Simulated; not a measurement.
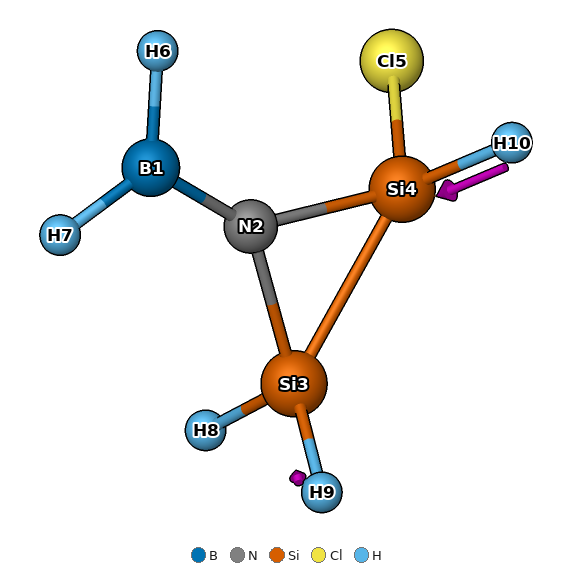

The arrows show one normal mode. Harmonic vibrations computed with RKS PBE0-D4/def2-TZVP at a stationary point of the same level.

Q: What kind of motion is it?

A: Mostly Si–H stretching.

Q: At what wavenumber does it lie?

A: 2252 cm⁻¹; it is mode 22 of 24 counted from the lowest.

Time and hardware: the PBE0-D4/def2-TZVP vibrational analysis behind this (10 atoms in its input) took 2.4 min of wall time on 4 threads of Arm Neoverse V1. The host was shared, so the time is rough. The program was a development build.
